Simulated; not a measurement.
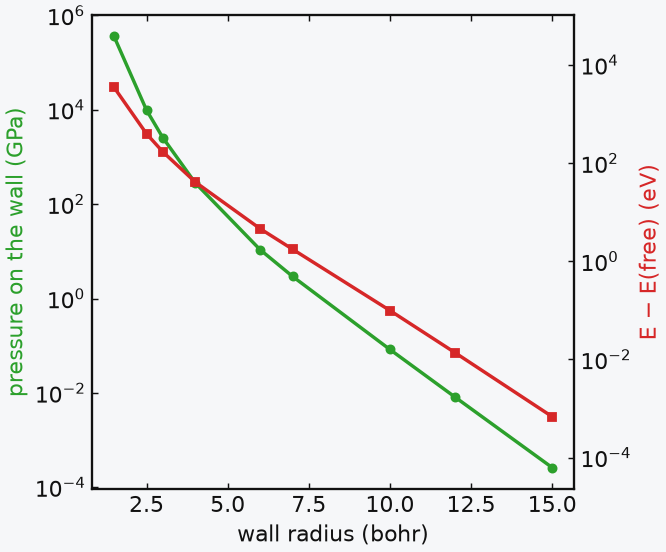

System: atomic actinium (Ac), configuration [Rn] 6d1 7s2 (high spin). It is put inside a hard spherical wall of varying radius. Computed with the in-house radial solver: scalar-relativistic Kohn-Sham, LDA (Slater exchange, Perdew-Wang correlation), spin-polarised, spherical densities, point nucleus. The plot shows the pressure on the wall (left axis) and the energy above the free species (right axis).

Question: Read the pressure and the energy cost of confinement.

Answer: The pressure grows from 0.00026 GPa at 15 bohr through 11 GPa at 6 bohr to 360000 GPa at 1.5 bohr, and the energy above the free species from 0.000680 eV through 4.62 eV to 3495 eV. The pressure is −dE/dV with V = 4πR³/3.

Run times: 11 timed runs behind this took 0.35 to 0.38 s of wall time each (median 0.36 s), on one thread (processor not recorded).
